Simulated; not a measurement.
# H-terminated Si(111) with 3 oxygen atoms in back bonds of a 2×2 cell: bands and core levels, part 3 of 4

Wanted: the XPS lines and the band structure of H-terminated Si(111) with 3 oxygen atoms in back bonds of a 2×2 cell.

DFT, PBE, plane-wave PAW, scalar-relativistic; PAW set soft_1.

So far, gap on the k-mesh (eV): step 2 (relaxing the atoms) 1.09.

## 3. Layer-resolved bands, DOS and potential (continued)

Simulated valence spectra by photon energy, shown to 13 eV, since a deeper line would dwarf them at some energies; the 100 % can be that line's tail at the edge; this run's widths, added to any smearing of the DOS itself: Gaussian 0.45 eV, Lorentzian 0.1 eV. Table of intensity by binding energy, zero at the valence-band maximum; values in % of the maximum within 13 eV:

```tsv
binding energy (eV)	21.2 eV	40.8 eV	600 eV	1486.7 eV	9251.7 eV
0	4.65	5.31	11.9	6.32	1.93
2	24.5	23.5	70.6	41.3	16.6
4	95.8	96.9	83.2	45.4	22.2
6	34.5	35.9	68.0	56.3	48.6
8	14.1	14.3	44.7	43.1	42.0
10	16.9	19.6	66.9	67.1	67.4
12	-	0.540	1.86	1.85	1.83
```

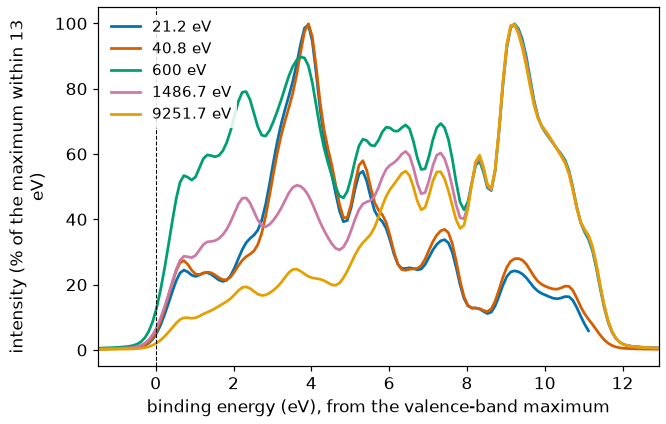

Intensity against binding energy.

Maxima picked by a test of local sharpness, so broad peaks and shoulders can be missing; peaks within 0.45 eV of a curve's cut are left out. Valence peaks, by row, the first 40 of 45 rows:

```tsv
photon energy (eV)	binding energy (eV)	height (% of the maximum within 13 eV)	main shell	its share (%)
21.2	10.55	16.42	O 2p	76.6
21.2	9.2	24.23	O 2p	68.55
21.2	7.4	33.77	O 2p	74.88
21.2	5.3	55.02	O 2p	78.17
21.2	3.9	100	O 2p	75.34
21.2	1.3	23.72	O 2p	53.78
21.2	0.75	24.44	O 2p	67.26
40.8	20.75	13.29	O 2s	80.29
40.8	19.7	26.84	O 2s	90.32
40.8	10.55	19.62	O 2p	75.25
40.8	9.3	28.03	O 2p	69.75
40.8	7.4	36.94	O 2p	80.11
40.8	5.3	58.18	O 2p	86.49
40.8	3.9	100	O 2p	88.15
40.8	1.35	23.83	O 2p	63
40.8	0.7	27.43	O 2p	71.09
600	20.75	103.7	O 2s	88.46
600	19.7	219.6	O 2s	94.92
600	9.2	100	Si 3s	79.74
600	8.3	58.17	Si 3s	79.28
600	7.3	69.32	Si 3s	64.2
600	6.45	68.93	Si 3s	60.17
600	5.95	68.35	Si 3s	50.96
600	5.35	64.69	Si 3s	38.34
600	3.75	89.82	Si 3p	48.83
600	2.3	79.41	Si 3p	78.5
600	1.35	59.78	Si 3p	80.62
600	0.75	53.51	Si 3p	73.72
1487	20.75	75.23	O 2s	85.56
1487	19.7	154.4	O 2s	94.77
1487	9.2	100	Si 3s	90.56
1487	8.3	59.16	Si 3s	90.09
1487	7.3	60.45	Si 3s	82.11
1487	6.4	60.78	Si 3s	78.27
1487	3.65	50.44	Si 3p	47.52
1487	2.3	46.73	Si 3p	70.26
1487	0.75	28.76	Si 3p	69.59
9252	20.75	43.68	O 2s	77.97
9252	19.7	83.02	O 2s	93.23
9252	9.2	100	Si 3s	97.78
```

From the valence-band maximum. The planar mean, electrostatic potential by z:

```tsv
z (Å)	planar mean, electrostatic potential (eV)
0.0	4.93
2.5	4.77
5.0	4.77
7.5	1.90
10.0	0.0195
12.5	-6.28
15.0	-8.79
17.5	3.11
20.0	5.02
22.5	5.02
```

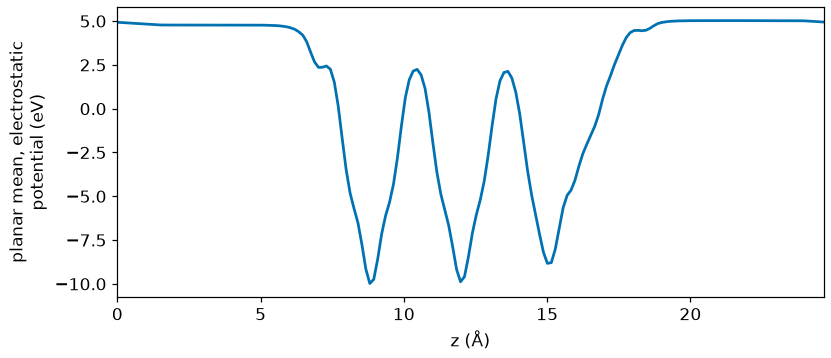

Planar mean, electrostatic potential, plotted against z.

The intensity has structure finer than the step of the table below, so its rows give means over 2.5 eV, whole bins alone (the curve runs from -22.6 to 1.47 eV). Peaks (eV: height): Si K-beta -2.23: 99.8; Si K-beta, E along x -2.13: 101; Si K-beta, E along y -2.13: 101; Si K-beta, E along z -2.43: 105; Si L2,3 -10.62: 51.3, -9.13: 95.9, -8.33: 71.9, -7.13: 49.7.

Shapes are the site's partial DOS without matrix elements, which overweights lines from ligand s bands. Intensity against emission energy less the core level's binding energy, zero at the valence-band maximum; means over each step; 7 of 9 lines; values in % of the unpolarised maximum:

```tsv
emission energy less the core level's binding energy (eV)	Si K-beta	Si K-beta, E along x	Si K-beta, E along y	Si K-beta, E along z	Si L2,3	O K	O K, E along x
-20.0	2.47	2.20	2.20	3.01	2.57	0.451	0.457
-17.5	0.349	0.344	0.344	0.357	0.0113	0.0635	0.0603
-15.0	0.385	0.385	0.385	0.386	0.0193	0.108	0.102
-12.5	1.13	1.15	1.15	1.09	2.17	0.752	0.671
-10.0	11.2	12.1	12.1	9.36	52.8	14.5	12.2
-7.5	19.8	19.1	19.1	21.1	35.8	17.7	14.2
-5.0	37.1	33.1	33.1	45.2	20.1	48.8	49.7
-2.5	82.7	82.5	82.5	83.1	9.24	30.5	35.6
0.0	30.1	33.9	33.9	22.5	1.30	7.52	10.8
```

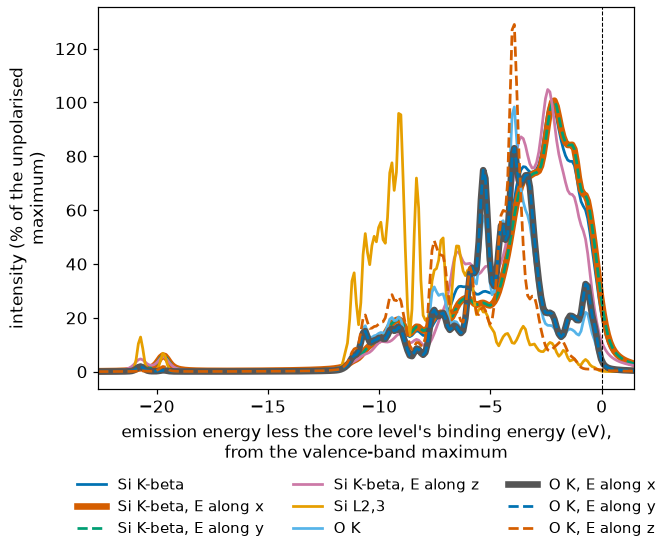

Intensity, plotted against emission energy less the core level's binding energy.

Shapes are the site's partial DOS without matrix elements, which overweights lines from ligand s bands. Emission peaks, by row, the first 40 of 67 rows:

```tsv
line	energy (eV)	height (%)
Si K-beta	-19.7	5.899
Si K-beta	-9.1	17.62
Si K-beta	-8.3	15.2
Si K-beta	-5.25	29.87
Si K-beta	-3.5	76.26
Si K-beta	-2.25	100
Si K-beta, E along x	-19.7	6.068
Si K-beta, E along x	-9.15	19.42
Si K-beta, E along x	-8.3	16.79
Si K-beta, E along x	-7.2	21.89
Si K-beta, E along x	-6.05	27.42
Si K-beta, E along x	-5.35	25.6
Si K-beta, E along x	-2.15	100.9
Si K-beta, E along y	-19.7	6.068
Si K-beta, E along y	-9.15	19.42
Si K-beta, E along y	-8.3	16.79
Si K-beta, E along y	-7.2	21.89
Si K-beta, E along y	-6.05	27.42
Si K-beta, E along y	-5.35	25.6
Si K-beta, E along y	-2.15	100.9
Si K-beta, E along z	-19.7	5.561
Si K-beta, E along z	-9.05	14.06
Si K-beta, E along z	-8.3	12.01
Si K-beta, E along z	-6.5	44.7
Si K-beta, E along z	-5.15	39.31
Si K-beta, E along z	-3.6	87.33
Si K-beta, E along z	-2.4	105.1
Si L2,3	-10.65	51.64
Si L2,3	-10.25	50.85
Si L2,3	-9.95	56.59
Si L2,3	-9.45	79.52
Si L2,3	-9.1	100
Si L2,3	-8.3	73.56
Si L2,3	-7.15	51.57
Si L2,3	-6.5	47.58
O K	-9.1	20.45
O K	-7.55	31.68
O K	-7.15	29.12
O K	-5.85	38.59
O K	-5.3	58.72
```

Table of broadened DOS, unweighted empty DOS by E, zero at the valence-band maximum; read off at these points:

```tsv
E (eV)	broadened DOS, unweighted empty DOS (states/eV/cell)
0.0	0
0.5	0.0300
1.0	1.92
1.5	6.25
2.0	9.57
2.5	12.6
3.0	18.4
3.5	17.3
4.0	20.1
4.5	26.1
```

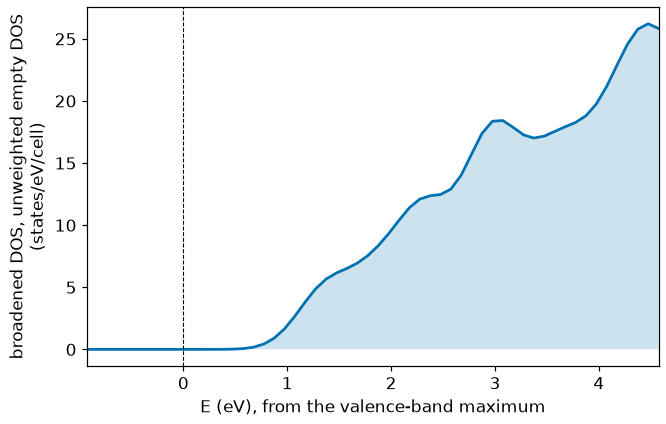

Broadened DOS, unweighted empty DOS, plotted against E.

Recipe: projected DOS times atomic cross section and asymmetry factor (unpolarised light, 54.7° from the beam), occupied states only, Fermi edge at 20 K, a Lorentzian width of 0.1 eV growing by 0 eV per eV of binding energy, and a resolution of 0.45 eV. Each atom is damped by exp[−depth/(λ cos θ)], θ = 0° from the normal, λ from the universal curve. Curves are cut 10 eV under the photon energy, above any shell that the free atom's threshold puts out of reach, or at the lower edge of the window: 11.2 eV at 21.2 eV, 22.7 eV at 40.8 eV, 22.7 eV at 600 eV, 22.7 eV at 1486.7 eV and 22.7 eV at 9251.7 eV. Matrix elements of the solid and inelastic losses aren't modelled, nor non-dipole terms, which matter above 3 keV.

Share of each shell in the spectrum's area (%), by photon energy:

```tsv
shell	21.2 eV	40.8 eV	600 eV	1486.7 eV	9251.7 eV
H 1s	18.3	4.1	0.2	0.1	0.0
O 2s	0.0	5.9	22.5	20.9	15.0
O 2p	68.6	73.4	11.2	4.4	0.5
Si 3s	3.6	6.3	36.6	54.4	79.0
Si 3p	9.5	10.3	29.5	20.1	5.4
```

Cross sections used, in Mb an electron:

```tsv
shell	21.2 eV	40.8 eV	600 eV	1486.7 eV	9251.7 eV
H 1s	1.9	0.29	6.2e-5	3.0e-6	6.0e-9
O 2s	-	0.40	0.0091	9.4e-4	4.8e-6
O 2p	2.7	1.6	0.0014	6.3e-5	5.3e-8
Si 3s	0.13	0.19	0.0037	5.3e-4	4.8e-6
Si 3p	0.15	0.14	0.0013	8.8e-5	1.4e-7
```

Regions along c: top from 15.1 to 22.4 Å, middle from 9.7 to 15.1 Å, bottom from 3.0 to 9.7 Å. The top region's edge passes close to a layer, so the weights are only a guide.

The largest force component on a free atom is 0.009 eV/Å, so the atoms are at rest for these settings too.

## 4. Without the dipole correction

Leaving out the dipole correction shows the spurious field between unlike faces.

Input file input.yaml:

```yaml
crystal:
  lattice:
    - [7.6791796437, 0.0, 0.0]
    - [3.8395898218, 6.6503646517, 0.0]
    - [0.0, 0.0, 24.7837769138]
  atoms:
    - { symbol: H, position: [0.0, 0.0, 0.7426169217] }
    - { symbol: H, position: [0.488899613, 0.0222007741, 0.6824604002] }
    - { symbol: H, position: [0.0222007741, 0.488899613, 0.6824604002] }
    - { symbol: H, position: [0.488899613, 0.488899613, 0.6824604002] }
    - { symbol: Si, position: [0.0, 0.0, 0.6831533455] }
    - { symbol: O, position: [0.8884546436, 0.2230907127, 0.6580136459] }
    - { symbol: O, position: [0.8884546436, 0.8884546436, 0.6580136459] }
    - { symbol: O, position: [0.2230907127, 0.8884546436, 0.6580136459] }
    - { symbol: Si, position: [0.4943835663, 0.0112328674, 0.6220642371] }
    - { symbol: Si, position: [0.0112328674, 0.4943835663, 0.6220642371] }
    - { symbol: Si, position: [0.4943835663, 0.4943835663, 0.6220642371] }
    - { symbol: Si, position: [0.8251018621, 0.3497962758, 0.5994115712] }
    - { symbol: Si, position: [0.3333333333, 0.3333333333, 0.5876144198] }
    - { symbol: Si, position: [0.8251018621, 0.8251018621, 0.5994115712] }
    - { symbol: Si, position: [0.3497962758, 0.8251018621, 0.5994115712] }
    - { symbol: Si, position: [0.8384821404, 0.3230357192, 0.5024625907] }
    - { symbol: Si, position: [0.3333333333, 0.3333333333, 0.4948328673] }
    - { symbol: Si, position: [0.8384821404, 0.8384821404, 0.5024625907] }
    - { symbol: Si, position: [0.3230357192, 0.8384821404, 0.5024625907] }
    - { symbol: Si, position: [0.1653878972, 0.1653878972, 0.4670611941] }
    - { symbol: Si, position: [0.6692242055, 0.1653878972, 0.4670611941] }
    - { symbol: Si, position: [0.1653878972, 0.6692242055, 0.4670611941] }
    - { symbol: Si, position: [0.6666666667, 0.6666666667, 0.4726341245] }
    - { symbol: Si, position: [0.1666666667, 0.1666666667, 0.37297596] }
    - { symbol: Si, position: [0.6666666667, 0.1666666667, 0.37297596] }
    - { symbol: Si, position: [0.1666666667, 0.6666666667, 0.37297596] }
    - { symbol: Si, position: [0.6666666667, 0.6666666667, 0.37297596] }
    - { symbol: Si, position: [0.0, 0.0, 0.34135233] }
    - { symbol: Si, position: [0.5, 0.0, 0.34135233] }
    - { symbol: Si, position: [0.0, 0.5, 0.34135233] }
    - { symbol: Si, position: [0.5, 0.5, 0.34135233] }
    - { symbol: H, position: [0.0, 0.0, 0.282442826] }
    - { symbol: H, position: [0.5, 0.0, 0.282442826] }
    - { symbol: H, position: [0.0, 0.5, 0.282442826] }
    - { symbol: H, position: [0.5, 0.5, 0.282442826] }
kpoints:
  mp_grid: { grid: [3, 3, 1] }
scf:
  occupations: { method: fermi_dirac, width: 0.02 }
  n_extra_bands: 38
hamiltonian:
  xc: pbe
  pseudopotentials: { kind: paw, paw: { folder: soft_1 } }
output:
  forces: true
  write_potential: true
  volumetric_format: []
  dos:
    projected:
      site_lists:
        adsorbate: [0, 5, 6, 7, 1, 2, 3]
        layer_1: [4, 8, 9, 10]
        layer_2: [11, 12, 13, 14]
        layer_3: [15, 16, 17, 18]
        middle: [19, 20, 21, 22]
        other_layers: [23, 24, 25, 26, 27, 28, 29, 30, 31, 32, 33, 34]
    de: 0.05
    e_range: [-30, 12]
    method: { smearing: { sigma: 0.12, scheme: gaussian } }
```

Run with:

```console
> dft run input.yaml --threads 4 --pin off --max-ram 11264MiB --backend cpu --events-out ev --progress --plain --runs-dir out
```

Numbers of over 12 decimals in the logs are rounded to 6 here.

The log of the run:

```text
[...]
Crystal: 35 atoms, lattice volume = 1265.691 Å³
Basis set: ecut = 420 eV, 24701 PW (Γ), exchange–correlation on 108×108×360 points (8 copies of the dense FFT grid, shifted against one another)
Bands: 99, of which v1, the nominal top of the filled ones, is band 61 counted from 1 (60 counted from 0)
Symmetry: 6 space group operations
[...]
k-points: 3 of 9 (time reversal used)
[...]
SCF iter   1: F=—  HF=-17098.532095 eV  |F-HF|=—  |Δ(HF+E_count)|=         —  Δρ=5.41e-2  dr2=3.54e1  ethr=3.10e-3  ⟨swp⟩=9.0  Hψ=1847  notcnv=0  defer=54
[...]
SCF iter  11: F=-17088.408223 eV  HF=-17088.408223 eV  |F-HF|=6.82e-9  |Δ(HF+E_count)|=   1.85e-7  Δρ=8.44e-7  dr2=1.48e-8  ethr=8.20e-11  ⟨swp⟩=26.7  Hψ=3382  notcnv=0
SCF 1 converged in 11 iterations: F = -17088.408223 eV  dr2 = 1.48e-8
[...]
SCF converged after 11 iterations
Free energy (F): -17088.408223 eV
[...]
Internal energy: -17088.408223 eV  (E = F + TS)
E sigma→0 (E₀):  -17088.408223 eV
Fermi energy:    0.068843 eV
[...]
--- Forces (eV/Å), atoms counted from 1 ---
  atom   1  H      0.00000000    -0.00000000     0.00867604
  atom   2  H     -0.00000000     0.00285385     0.00041447
  atom   3  H      0.00247151    -0.00142692     0.00041447
  atom   4  H     -0.00247151    -0.00142692     0.00041447
  atom   5  Si    -0.00000000    -0.00000000    -0.01878918
  atom   6  O      0.00000000    -0.00907426     0.00115090
  atom   7  O      0.00785854     0.00453713     0.00115090
  atom   8  O     -0.00785854     0.00453713     0.00115090
  atom   9  Si    -0.00000000     0.00258629     0.00592574
  atom  10  Si     0.00223979    -0.00129315     0.00592574
  atom  11  Si    -0.00223979    -0.00129315     0.00592574
  atom  12  Si    -0.00000000     0.00766299    -0.00296724
  atom  13  Si     0.00000000     0.00000000     0.00245676
  atom  14  Si    -0.00663635    -0.00383150    -0.00296724
  atom  15  Si     0.00663635    -0.00383150    -0.00296724
  atom  16  Si    -0.00000000     0.00045985     0.00201197
  atom  17  Si    -0.00000000    -0.00000000     0.00388949
  atom  18  Si    -0.00039824    -0.00022992     0.00201197
  atom  19  Si     0.00039824    -0.00022992     0.00201197
  atom  20  Si     0.00345284     0.00199350    -0.00276451
  atom  21  Si    -0.00345284     0.00199350    -0.00276451
  atom  22  Si     0.00000000    -0.00398700    -0.00276451
  atom  23  Si     0.00000000     0.00000000     0.00092410
  atom  24  Si    -0.10917928    -0.06303468    -0.29790198
  atom  25  Si     0.10917928    -0.06303468    -0.29790198
  atom  26  Si    -0.00000000     0.12606937    -0.29790198
  atom  27  Si     0.00000000    -0.00000000     0.53429782
  atom  28  Si     0.00000000     0.00000000     0.72408078
  atom  29  Si    -0.00000000     0.08873529     0.90489118
  atom  30  Si     0.07684702    -0.04436765     0.90489118
  atom  31  Si    -0.07684702    -0.04436765     0.90489118
  atom  32  H     -0.00000000     0.00000000    -0.78269423
  atom  33  H      0.00000000    -0.04399249    -0.76836940
  atom  34  H     -0.03809862     0.02199625    -0.76836940
  atom  35  H      0.03809862     0.02199625    -0.76836940
  max |Σ_I F_I| component: 1.50e-5 eV/Å
--- Band table (eV) ---
  k-point 0: bands = [... 57 lower, -0.8437, -0.7854, -0.4799, -0.4799, 0.6040, 0.6879, 0.9198, 0.9198, ... 34 higher]
  k-point 1: bands = [... 57 lower, -1.2584, -1.1812, -1.0774, -0.7902, 0.8255, 1.0710, 1.3574, 1.7788, ... 34 higher]
  k-point 2: bands = [... 57 lower, -1.7428, -1.4795, -1.2973, -1.1450, 1.3461, 1.4014, 1.6967, 2.3195, ... 34 higher]
```

Elapsed: 50 s, on 4 threads of Intel Xeon at 2.50GHz (Skylake/Cascade Lake), shared host; peak memory 2 GiB.

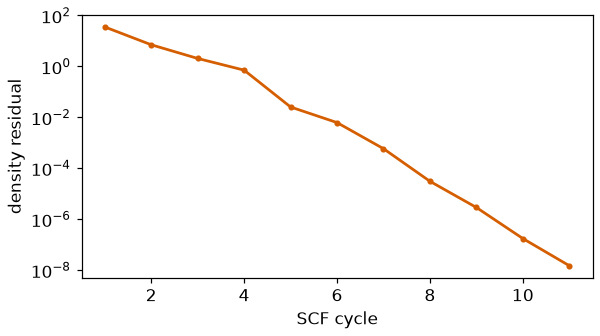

Residual by cycle in this run.

The run finished; it serves as a test, and its numbers are not taken as the result.

(Part 3 of 4 ends here.)

[Logs are printed without paths, hosts, clocks, repeated set-up lines and the standing remarks that a program may print on its own settings, such as how far it seeks lower states.]

[Hosts, paths, dates, database ids (printed as entryN), source tags and the programs' standing remarks are cut or masked in the printed files.]

[Maps of the electrostatic potential energy from the program leave out the sawtooth potential of an applied field or a dipole correction, so their vacuum need not be flat; work functions include it.]
